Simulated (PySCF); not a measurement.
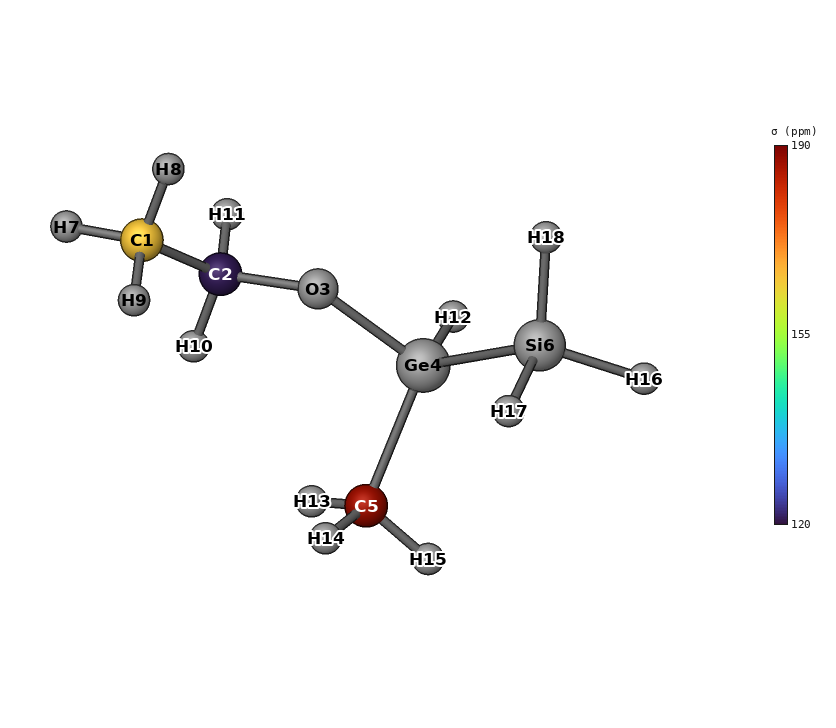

Atoms are coloured by their isotropic NMR shieldings (C only, the others grey). The computed structure is the end point of a GFN2-xTB optimisation. No frequency run is at hand to confirm it as a minimum. Level of theory: GIAO PBE0/pcSseg-1 NMR shielding, non-relativistic, gas phase (PySCF 2.14.0).

List the isotropic NMR shieldings of the C atoms.

```
atom  σ (ppm)
  C1    165.2
  C2    121.2
  C5    186.8
```

The geometry is semi-empirical. Around Ge, Si such bond lengths and angles can be off by a tenth of an ångström or more and by several degrees, and values that hang on the shape move with them.

Cost: the PBE0/pcSseg-1 NMR shielding run behind this (18 atoms in its input) needed 33 s (wall time) on one thread of Arm Neoverse V2, with a peak memory of 1 GiB. The host was shared with other jobs, which can slow a run.
